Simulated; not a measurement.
## ZrH3OF3: molecular dynamics (part 1 of 5)

- system: ZrH3OF3
- method: RKS B3LYP/def2-SVP

It belongs to a series of runs on one base structure; here: dynamics from the highest image of the converged band.

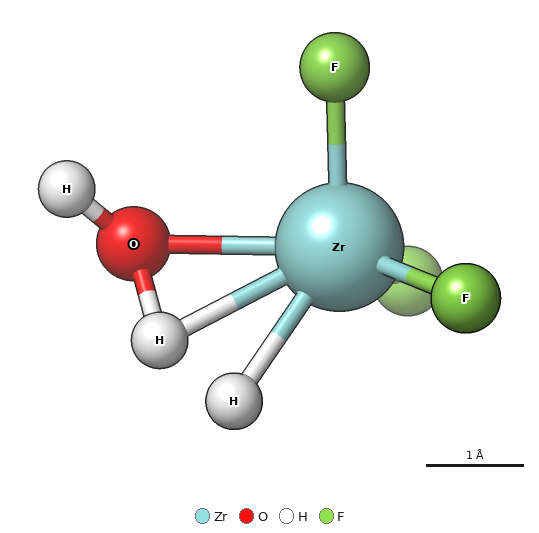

Figure 1. The starting structure (ball-and-stick view, seen at a tilt). Sticks mark near contacts. Bond lengths as drawn: F–Zr 1.90 to 1.91 Å, H–O 0.97 to 1.20 Å, H–Zr 2.06 to 2.13 Å and O–Zr 2.16 Å.

**Summary**

```csv
quantity,value
outcome,finished
mean temperature over the second half,414 K
trajectory,"200 steps, 100 fs"
ensemble,nve
temperature in the input,100.0 K
time step,0.5 fs
potential energy (last step),−11526.4984 eV
mean-field energy (last step),−11526.4984 eV
largest force (length of the vector) (last step),0.961 eV/Å
hardware,"2 threads of Arm Neoverse V1, 24 GiB of memory available, shared host"
wall time,10 min (CPU time 20 min)
peak memory,0.22 GiB
```

**Remarks**

So short a trajectory is not equilibrated.

**The input**
```yaml
crystal:
  periodic: [false, false, false]
  atoms:
    - { symbol: Zr, position_ang: [0.104342, -0.30656, -0.054595] }
    - { symbol: O, position_ang: [-0.48222, -0.589054, 2.000077] }
    - { symbol: H, position_ang: [-0.602339, 0.033329, 2.731494] }
    - { symbol: F, position_ang: [1.65231, 0.039219, -1.116921] }
    - { symbol: F, position_ang: [-0.580343, 1.476793, 0.017631] }
    - { symbol: F, position_ang: [-1.012802, -1.490232, -1.039101] }
    - { symbol: H, position_ang: [1.37398, -1.352292, 1.177943] }
    - { symbol: H, position_ang: [0.606071, -1.079104, 1.860973] }
basis:
  gaussian: { orbitals: def2-SVP }
hamiltonian:
  xc: b3lyp
md:
  timestep: 0.5
  n_steps: 200
  ensemble: nve
  temperature: 100.0
  initial_velocities: maxwell_boltzmann
  seed: 7870
```

Command:
```bash
dft run input.yaml --threads 2 --pin off --max-ram 3072MiB --backend cpu --events-out ev --progress --plain --runs-dir out
```

**Log**
```
Engine: dft, aarch64-unknown-linux-gnu
Functional definition: B3LYP
  parameter a0 = 0.2
  parameter ax = 0.72
  parameter ac = 0.81
  exchange = (1 - a0 - ax)*slater_x + ax*b88_x + a0*exact_x
  correlation = (1 - ac)*vwn_rpa_c + ac*lyp_c
1076 factors; integrals over basis functions are off by at most 3.0e-4 eV
mean field evaluation 1: about -11516.3654 eV, gradient 7.7e1 eV
mean field evaluation 2: about -11463.9797 eV, gradient 1.9e2 eV
mean field evaluation 4: about -11526.0376 eV, gradient 9.4e0 eV
mean field evaluation 8: about -11526.2283 eV, gradient 2.7e-1 eV
mean field evaluation 16: about -11526.2285 eV, gradient 2.6e-5 eV
mean field -11526.22851026 eV, -423.5810849937 hartree, gradient 2.6e-5 eV, S^2 0.000000; 0 other end points of the search recorded, 0 dependent functions left out
the calculation of the forces begins
reference -11526.22883424 eV, -423.5810968999 hartree; 25, 25 occupied and 77, 77 virtual orbitals, 1076 factors
md step     0: t =     0.00 fs  T =   100.0 K  F+E_penalty+E_count = -11526.22851026 eV  E_kin = 0.077556 eV  conserved = -11526.15095426 eV  (28 SCF iters)
these checks for a lower state are left out or cut short: starts, cluster_reference, orbital_swaps, neighbouring_geometries, increment
1076 factors; integrals over basis functions are off by at most 3.0e-4 eV
mean field -11526.22721791 eV, -423.5810375008 hartree, gradient 7.6e-6 eV, S^2 0.000000; 0 other end points of the search recorded, 0 dependent functions left out
the calculation of the forces begins
reference -11526.22754208 eV, -423.5810494138 hartree; 25, 25 occupied and 77, 77 virtual orbitals, 1076 factors
md step     1: t =     0.50 fs  T =    98.4 K  F+E_penalty+E_count = -11526.22721791 eV  E_kin = 0.076302 eV  conserved = -11526.15091597 eV  (32 SCF iters)
[... from here on the SCF iterations and repeated set-up lines of each step are left out, up to the last step ...]
md step     2: t =     1.00 fs  T =    93.7 K  F+E_penalty+E_count = -11526.22348679 eV  E_kin = 0.072652 eV  conserved = -11526.15083483 eV  (24 SCF iters)
md step     3: t =     1.50 fs  T =    87.4 K  F+E_penalty+E_count = -11526.21855404 eV  E_kin = 0.067808 eV  conserved = -11526.15074595 eV  (23 SCF iters)
md step     4: t =     2.00 fs  T =    81.4 K  F+E_penalty+E_count = -11526.21379517 eV  E_kin = 0.063113 eV  conserved = -11526.15068177 eV  (24 SCF iters)
md step     5: t =     2.50 fs  T =    76.8 K  F+E_penalty+E_count = -11526.21021272 eV  E_kin = 0.059552 eV  conserved = -11526.15066085 eV  (24 SCF iters)
md step     6: t =     3.00 fs  T =    74.1 K  F+E_penalty+E_count = -11526.20813433 eV  E_kin = 0.057450 eV  conserved = -11526.15068441 eV  (24 SCF iters)
md step     7: t =     3.50 fs  T =    72.8 K  F+E_penalty+E_count = -11526.20719515 eV  E_kin = 0.056459 eV  conserved = -11526.15073568 eV  (24 SCF iters)
md step     8: t =     4.00 fs  T =    72.0 K  F+E_penalty+E_count = -11526.20660481 eV  E_kin = 0.055820 eV  conserved = -11526.15078519 eV  (24 SCF iters)
md step     9: t =     4.50 fs  T =    70.7 K  F+E_penalty+E_count = -11526.20561321 eV  E_kin = 0.054812 eV  conserved = -11526.15080123 eV  (24 SCF iters)
md step    10: t =     5.00 fs  T =    68.6 K  F+E_penalty+E_count = -11526.20400045 eV  E_kin = 0.053235 eV  conserved = -11526.15076571 eV  (25 SCF iters)
md step    11: t =     5.50 fs  T =    66.6 K  F+E_penalty+E_count = -11526.20234403 eV  E_kin = 0.051656 eV  conserved = -11526.15068844 eV  (25 SCF iters)
md step    12: t =     6.00 fs  T =    66.1 K  F+E_penalty+E_count = -11526.20185276 eV  E_kin = 0.051245 eV  conserved = -11526.15060824 eV  (25 SCF iters)
md step    13: t =     6.50 fs  T =    68.6 K  F+E_penalty+E_count = -11526.20376587 eV  E_kin = 0.053193 eV  conserved = -11526.15057325 eV  (25 SCF iters)
md step    14: t =     7.00 fs  T =    74.8 K  F+E_penalty+E_count = -11526.20862439 eV  E_kin = 0.058015 eV  conserved = -11526.15060954 eV  (25 SCF iters)
md step    15: t =     7.50 fs  T =    84.0 K  F+E_penalty+E_count = -11526.21588158 eV  E_kin = 0.065179 eV  conserved = -11526.15070236 eV  (33 SCF iters)
md step    16: t =     8.00 fs  T =    94.5 K  F+E_penalty+E_count = -11526.22412827 eV  E_kin = 0.073322 eV  conserved = -11526.15080648 eV  (33 SCF iters)
md step    17: t =     8.50 fs  T =   104.3 K  F+E_penalty+E_count = -11526.23178136 eV  E_kin = 0.080905 eV  conserved = -11526.15087624 eV  (33 SCF iters)
md step    18: t =     9.00 fs  T =   112.0 K  F+E_penalty+E_count = -11526.23778938 eV  E_kin = 0.086898 eV  conserved = -11526.15089090 eV  (33 SCF iters)
md step    19: t =     9.50 fs  T =   117.5 K  F+E_penalty+E_count = -11526.24196962 eV  E_kin = 0.091110 eV  conserved = -11526.15085954 eV  (33 SCF iters)
md step    20: t =    10.00 fs  T =   121.3 K  F+E_penalty+E_count = -11526.24488641 eV  E_kin = 0.094077 eV  conserved = -11526.15080917 eV  (29 SCF iters)
md step    21: t =    10.50 fs  T =   124.6 K  F+E_penalty+E_count = -11526.24743846 eV  E_kin = 0.096670 eV  conserved = -11526.15076829 eV  (33 SCF iters)
md step    22: t =    11.00 fs  T =   128.5 K  F+E_penalty+E_count = -11526.25040651 eV  E_kin = 0.099652 eV  conserved = -11526.15075487 eV  (33 SCF iters)
md step    23: t =    11.50 fs  T =   133.3 K  F+E_penalty+E_count = -11526.25415602 eV  E_kin = 0.103385 eV  conserved = -11526.15077129 eV  (33 SCF iters)
md step    24: t =    12.00 fs  T =   139.0 K  F+E_penalty+E_count = -11526.25858205 eV  E_kin = 0.107777 eV  conserved = -11526.15080507 eV  (32 SCF iters)
md step    25: t =    12.50 fs  T =   145.0 K  F+E_penalty+E_count = -11526.26328826 eV  E_kin = 0.112453 eV  conserved = -11526.15083571 eV  (33 SCF iters)
md step    26: t =    13.00 fs  T =   150.9 K  F+E_penalty+E_count = -11526.26790780 eV  E_kin = 0.117066 eV  conserved = -11526.15084219 eV  (33 SCF iters)
md step    27: t =    13.50 fs  T =   156.8 K  F+E_penalty+E_count = -11526.27242367 eV  E_kin = 0.121608 eV  conserved = -11526.15081549 eV  (33 SCF iters)
md step    28: t =    14.00 fs  T =   163.2 K  F+E_penalty+E_count = -11526.27730382 eV  E_kin = 0.126536 eV  conserved = -11526.15076765 eV  (32 SCF iters)
md step    29: t =    14.50 fs  T =   170.9 K  F+E_penalty+E_count = -11526.28330943 eV  E_kin = 0.132577 eV  conserved = -11526.15073245 eV  (33 SCF iters)
md step    30: t =    15.00 fs  T =   180.8 K  F+E_penalty+E_count = -11526.29098335 eV  E_kin = 0.140235 eV  conserved = -11526.15074800 eV  (33 SCF iters)
md step    31: t =    15.50 fs  T =   192.4 K  F+E_penalty+E_count = -11526.30007821 eV  E_kin = 0.149249 eV  conserved = -11526.15082946 eV  (33 SCF iters)
md step    32: t =    16.00 fs  T =   204.2 K  F+E_penalty+E_count = -11526.30934036 eV  E_kin = 0.158390 eV  conserved = -11526.15094987 eV  (33 SCF iters)
md step    33: t =    16.50 fs  T =   213.9 K  F+E_penalty+E_count = -11526.31692536 eV  E_kin = 0.165875 eV  conserved = -11526.15105033 eV  (33 SCF iters)
md step    34: t =    17.00 fs  T =   219.5 K  F+E_penalty+E_count = -11526.32129272 eV  E_kin = 0.170218 eV  conserved = -11526.15107466 eV  (33 SCF iters)
md step    35: t =    17.50 fs  T =   220.6 K  F+E_penalty+E_count = -11526.32206375 eV  E_kin = 0.171061 eV  conserved = -11526.15100266 eV  (33 SCF iters)
md step    36: t =    18.00 fs  T =   218.5 K  F+E_penalty+E_count = -11526.32034363 eV  E_kin = 0.169485 eV  conserved = -11526.15085875 eV  (33 SCF iters)
md step    37: t =    18.50 fs  T =   216.2 K  F+E_penalty+E_count = -11526.31835726 eV  E_kin = 0.167660 eV  conserved = -11526.15069770 eV  (33 SCF iters)
md step    38: t =    19.00 fs  T =   216.7 K  F+E_penalty+E_count = -11526.31860827 eV  E_kin = 0.168028 eV  conserved = -11526.15058044 eV  (29 SCF iters)
md step    39: t =    19.50 fs  T =   222.3 K  F+E_penalty+E_count = -11526.32292888 eV  E_kin = 0.172377 eV  conserved = -11526.15055200 eV  (33 SCF iters)
md step    40: t =    20.00 fs  T =   233.5 K  F+E_penalty+E_count = -11526.33175973 eV  E_kin = 0.181129 eV  conserved = -11526.15063052 eV  (33 SCF iters)
md step    41: t =    20.50 fs  T =   249.0 K  F+E_penalty+E_count = -11526.34387613 eV  E_kin = 0.193078 eV  conserved = -11526.15079819 eV  (33 SCF iters)
md step    42: t =    21.00 fs  T =   265.2 K  F+E_penalty+E_count = -11526.35668351 eV  E_kin = 0.205683 eV  conserved = -11526.15100069 eV  (33 SCF iters)
md step    43: t =    21.50 fs  T =   278.4 K  F+E_penalty+E_count = -11526.36708256 eV  E_kin = 0.215925 eV  conserved = -11526.15115771 eV  (33 SCF iters)
md step    44: t =    22.00 fs  T =   285.6 K  F+E_penalty+E_count = -11526.37272371 eV  E_kin = 0.221533 eV  conserved = -11526.15119035 eV  (33 SCF iters)
md step    45: t =    22.50 fs  T =   286.4 K  F+E_penalty+E_count = -11526.37320628 eV  E_kin = 0.222143 eV  conserved = -11526.15106321 eV  (33 SCF iters)
md step    46: t =    23.00 fs  T =   283.3 K  F+E_penalty+E_count = -11526.37056228 eV  E_kin = 0.219738 eV  conserved = -11526.15082436 eV  (33 SCF iters)
md step    47: t =    23.50 fs  T =   280.9 K  F+E_penalty+E_count = -11526.36847314 eV  E_kin = 0.217873 eV  conserved = -11526.15059999 eV  (33 SCF iters)
md step    48: t =    24.00 fs  T =   283.4 K  F+E_penalty+E_count = -11526.37034452 eV  E_kin = 0.219819 eV  conserved = -11526.15052550 eV  (33 SCF iters)
md step    49: t =    24.50 fs  T =   292.2 K  F+E_penalty+E_count = -11526.37728424 eV  E_kin = 0.226632 eV  conserved = -11526.15065194 eV  (33 SCF iters)
md step    50: t =    25.00 fs  T =   304.9 K  F+E_penalty+E_count = -11526.38735328 eV  E_kin = 0.236447 eV  conserved = -11526.15090664 eV  (33 SCF iters)
md step    51: t =    25.50 fs  T =   316.6 K  F+E_penalty+E_count = -11526.39665662 eV  E_kin = 0.245511 eV  conserved = -11526.15114537 eV  (33 SCF iters)
md step    52: t =    26.00 fs  T =   322.7 K  F+E_penalty+E_count = -11526.40151508 eV  E_kin = 0.250267 eV  conserved = -11526.15124785 eV  (33 SCF iters)
md step    53: t =    26.50 fs  T =   321.2 K  F+E_penalty+E_count = -11526.40031641 eV  E_kin = 0.249138 eV  conserved = -11526.15117812 eV  (33 SCF iters)
md step    54: t =    27.00 fs  T =   313.5 K  F+E_penalty+E_count = -11526.39411236 eV  E_kin = 0.243130 eV  conserved = -11526.15098203 eV  (33 SCF iters)
md step    55: t =    27.50 fs  T =   303.3 K  F+E_penalty+E_count = -11526.38595082 eV  E_kin = 0.235204 eV  conserved = -11526.15074668 eV  (33 SCF iters)
md step    56: t =    28.00 fs  T =   295.2 K  F+E_penalty+E_count = -11526.37952850 eV  E_kin = 0.228969 eV  conserved = -11526.15055906 eV  (29 SCF iters)
md step    57: t =    28.50 fs  T =   293.1 K  F+E_penalty+E_count = -11526.37781120 eV  E_kin = 0.227331 eV  conserved = -11526.15047983 eV  (33 SCF iters)
md step    58: t =    29.00 fs  T =   298.5 K  F+E_penalty+E_count = -11526.38205166 eV  E_kin = 0.231519 eV  conserved = -11526.15053281 eV  (33 SCF iters)
md step    59: t =    29.50 fs  T =   310.4 K  F+E_penalty+E_count = -11526.39140431 eV  E_kin = 0.240703 eV  conserved = -11526.15070126 eV  (33 SCF iters)
md step    60: t =    30.00 fs  T =   325.3 K  F+E_penalty+E_count = -11526.40320618 eV  E_kin = 0.252278 eV  conserved = -11526.15092827 eV  (33 SCF iters)
md step    61: t =    30.50 fs  T =   338.8 K  F+E_penalty+E_count = -11526.41390632 eV  E_kin = 0.262782 eV  conserved = -11526.15112444 eV  (33 SCF iters)
md step    62: t =    31.00 fs  T =   347.2 K  F+E_penalty+E_count = -11526.42048526 eV  E_kin = 0.269291 eV  conserved = -11526.15119395 eV  (33 SCF iters)
md step    63: t =    31.50 fs  T =   349.2 K  F+E_penalty+E_count = -11526.42193314 eV  E_kin = 0.270852 eV  conserved = -11526.15108075 eV  (33 SCF iters)
md step    64: t =    32.00 fs  T =   347.2 K  F+E_penalty+E_count = -11526.42005844 eV  E_kin = 0.269239 eV  conserved = -11526.15081962 eV  (33 SCF iters)
md step    65: t =    32.50 fs  T =   346.0 K  F+E_penalty+E_count = -11526.41888889 eV  E_kin = 0.268342 eV  conserved = -11526.15054662 eV  (33 SCF iters)
md step    66: t =    33.00 fs  T =   350.9 K  F+E_penalty+E_count = -11526.42257475 eV  E_kin = 0.272144 eV  conserved = -11526.15043094 eV  (33 SCF iters)
md step    67: t =    33.50 fs  T =   364.0 K  F+E_penalty+E_count = -11526.43285256 eV  E_kin = 0.282296 eV  conserved = -11526.15055705 eV  (33 SCF iters)
md step    68: t =    34.00 fs  T =   382.9 K  F+E_penalty+E_count = -11526.44779732 eV  E_kin = 0.296940 eV  conserved = -11526.15085747 eV  (33 SCF iters)
md step    69: t =    34.50 fs  T =   401.9 K  F+E_penalty+E_count = -11526.46283385 eV  E_kin = 0.311672 eV  conserved = -11526.15116203 eV  (33 SCF iters)
md step    70: t =    35.00 fs  T =   415.1 K  F+E_penalty+E_count = -11526.47328722 eV  E_kin = 0.321969 eV  conserved = -11526.15131785 eV  (33 SCF iters)
md step    71: t =    35.50 fs  T =   419.6 K  F+E_penalty+E_count = -11526.47672346 eV  E_kin = 0.325451 eV  conserved = -11526.15127286 eV  (33 SCF iters)
md step    72: t =    36.00 fs  T =   416.1 K  F+E_penalty+E_count = -11526.47380243 eV  E_kin = 0.322725 eV  conserved = -11526.15107705 eV  (33 SCF iters)
md step    73: t =    36.50 fs  T =   408.4 K  F+E_penalty+E_count = -11526.46755901 eV  E_kin = 0.316727 eV  conserved = -11526.15083240 eV  (33 SCF iters)
md step    74: t =    37.00 fs  T =   401.3 K  F+E_penalty+E_count = -11526.46183406 eV  E_kin = 0.311194 eV  conserved = -11526.15063992 eV  (29 SCF iters)
md step    75: t =    37.50 fs  T =   398.6 K  F+E_penalty+E_count = -11526.45967211 eV  E_kin = 0.309103 eV  conserved = -11526.15056870 eV  (33 SCF iters)
md step    76: t =    38.00 fs  T =   401.7 K  F+E_penalty+E_count = -11526.46221023 eV  E_kin = 0.311569 eV  conserved = -11526.15064143 eV  (33 SCF iters)
md step    77: t =    38.50 fs  T =   409.3 K  F+E_penalty+E_count = -11526.46830081 eV  E_kin = 0.317468 eV  conserved = -11526.15083296 eV  (33 SCF iters)
md step    78: t =    39.00 fs  T =   417.6 K  F+E_penalty+E_count = -11526.47493010 eV  E_kin = 0.323859 eV  conserved = -11526.15107118 eV  (33 SCF iters)
md step    79: t =    39.50 fs  T =   421.8 K  F+E_penalty+E_count = -11526.47838909 eV  E_kin = 0.327139 eV  conserved = -11526.15125008 eV  (33 SCF iters)
md step    80: t =    40.00 fs  T =   418.6 K  F+E_penalty+E_count = -11526.47594939 eV  E_kin = 0.324684 eV  conserved = -11526.15126566 eV  (33 SCF iters)
md step    81: t =    40.50 fs  T =   407.9 K  F+E_penalty+E_count = -11526.46745097 eV  E_kin = 0.316376 eV  conserved = -11526.15107519 eV  (33 SCF iters)
md step    82: t =    41.00 fs  T =   393.4 K  F+E_penalty+E_count = -11526.45589232 eV  E_kin = 0.305142 eV  conserved = -11526.15075031 eV  (33 SCF iters)
md step    83: t =    41.50 fs  T =   381.4 K  F+E_penalty+E_count = -11526.44627212 eV  E_kin = 0.295807 eV  conserved = -11526.15046562 eV  (33 SCF iters)
md step    84: t =    42.00 fs  T =   377.2 K  F+E_penalty+E_count = -11526.44292331 eV  E_kin = 0.292527 eV  conserved = -11526.15039588 eV  (33 SCF iters)
md step    85: t =    42.50 fs  T =   382.1 K  F+E_penalty+E_count = -11526.44690605 eV  E_kin = 0.296321 eV  conserved = -11526.15058456 eV  (33 SCF iters)
md step    86: t =    43.00 fs  T =   392.6 K  F+E_penalty+E_count = -11526.45536006 eV  E_kin = 0.304451 eV  conserved = -11526.15090923 eV  (33 SCF iters)
md step    87: t =    43.50 fs  T =   402.5 K  F+E_penalty+E_count = -11526.46332013 eV  E_kin = 0.312142 eV  conserved = -11526.15117764 eV  (33 SCF iters)
md step    88: t =    44.00 fs  T =   406.6 K  F+E_penalty+E_count = -11526.46661108 eV  E_kin = 0.315352 eV  conserved = -11526.15125901 eV  (33 SCF iters)
md step    89: t =    44.50 fs  T =   403.2 K  F+E_penalty+E_count = -11526.46388309 eV  E_kin = 0.312740 eV  conserved = -11526.15114297 eV  (33 SCF iters)
md step    90: t =    45.00 fs  T =   394.5 K  F+E_penalty+E_count = -11526.45684936 eV  E_kin = 0.305938 eV  conserved = -11526.15091114 eV  (33 SCF iters)
md step    91: t =    45.50 fs  T =   384.8 K  F+E_penalty+E_count = -11526.44907530 eV  E_kin = 0.298399 eV  conserved = -11526.15067603 eV  (33 SCF iters)
md step    92: t =    46.00 fs  T =   378.7 K  F+E_penalty+E_count = -11526.44423031 eV  E_kin = 0.293699 eV  conserved = -11526.15053111 eV  (29 SCF iters)
md step    93: t =    46.50 fs  T =   379.2 K  F+E_penalty+E_count = -11526.44458569 eV  E_kin = 0.294057 eV  conserved = -11526.15052904 eV  (33 SCF iters)
md step    94: t =    47.00 fs  T =   386.2 K  F+E_penalty+E_count = -11526.45016916 eV  E_kin = 0.299498 eV  conserved = -11526.15067133 eV  (33 SCF iters)
md step    95: t =    47.50 fs  T =   396.9 K  F+E_penalty+E_count = -11526.45873710 eV  E_kin = 0.307828 eV  conserved = -11526.15090937 eV  (33 SCF iters)
md step    96: t =    48.00 fs  T =   406.7 K  F+E_penalty+E_count = -11526.46656894 eV  E_kin = 0.315419 eV  conserved = -11526.15115032 eV  (33 SCF iters)
md step    97: t =    48.50 fs  T =   410.9 K  F+E_penalty+E_count = -11526.46995595 eV  E_kin = 0.318676 eV  conserved = -11526.15128003 eV  (33 SCF iters)
md step    98: t =    49.00 fs  T =   407.1 K  F+E_penalty+E_count = -11526.46697877 eV  E_kin = 0.315766 eV  conserved = -11526.15121237 eV  (33 SCF iters)
md step    99: t =    49.50 fs  T =   396.9 K  F+E_penalty+E_count = -11526.45878742 eV  E_kin = 0.307835 eV  conserved = -11526.15095231 eV  (33 SCF iters)
md step   100: t =    50.00 fs  T =   385.3 K  F+E_penalty+E_count = -11526.44944275 eV  E_kin = 0.298816 eV  conserved = -11526.15062681 eV  (33 SCF iters)
md step   101: t =    50.50 fs  T =   378.4 K  F+E_penalty+E_count = -11526.44393593 eV  E_kin = 0.293509 eV  conserved = -11526.15042665 eV  (33 SCF iters)
md step   102: t =    51.00 fs  T =   380.2 K  F+E_penalty+E_count = -11526.44530887 eV  E_kin = 0.294833 eV  conserved = -11526.15047578 eV  (25 SCF iters)
md step   103: t =    51.50 fs  T =   389.5 K  F+E_penalty+E_count = -11526.45280731 eV  E_kin = 0.302071 eV  conserved = -11526.15073584 eV  (33 SCF iters)
md step   104: t =    52.00 fs  T =   401.5 K  F+E_penalty+E_count = -11526.46244678 eV  E_kin = 0.311407 eV  conserved = -11526.15103986 eV  (33 SCF iters)
md step   105: t =    52.50 fs  T =   410.4 K  F+E_penalty+E_count = -11526.46951090 eV  E_kin = 0.318293 eV  conserved = -11526.15121789 eV  (33 SCF iters)
md step   106: t =    53.00 fs  T =   412.5 K  F+E_penalty+E_count = -11526.47115182 eV  E_kin = 0.319954 eV  conserved = -11526.15119775 eV  (33 SCF iters)
md step   107: t =    53.50 fs  T =   408.2 K  F+E_penalty+E_count = -11526.46756509 eV  E_kin = 0.316548 eV  conserved = -11526.15101727 eV  (33 SCF iters)
md step   108: t =    54.00 fs  T =   400.6 K  F+E_penalty+E_count = -11526.46147427 eV  E_kin = 0.310698 eV  conserved = -11526.15077648 eV  (33 SCF iters)
```
